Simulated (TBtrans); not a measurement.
# What passes: three Zr atoms in an Al chain

The transmission of three Zr atoms in an Al chain, at zero bias (PBE in SIESTA and TBtrans, DZP basis). The grey steps count the channels that the perfect lead has open at each energy, the most that could pass. Both spins are treated alike.

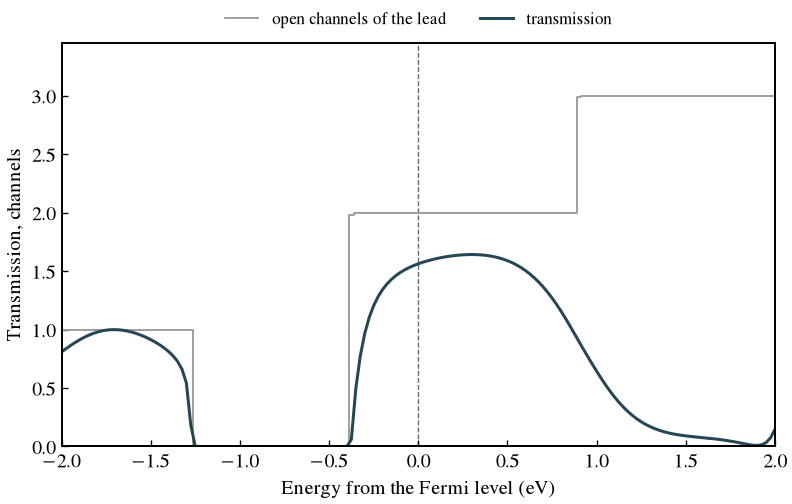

At the Fermi level the lead offers two channels for each spin, of which 1.56 get through. That makes a conductance of 1.56 G₀ (G₀ = 2e²/h). Within this window the smallest share passes near 1.9 eV: 0.0092 of three channels. The leads are straight, evenly spaced chains, which a free chain of such atoms needn't be.

Unless a measurement is named, the values are calculated.

Cost of the run (TBtrans, transmission, PBE, ZrAl4, 15 atoms, k-mesh 1×1×2, basis DZP, transverse mesh 1×1): 1.2 s of wall time on 4 MPI ranks of Arm Neoverse V2, shared host. The earlier runs whose files it reads are not counted.
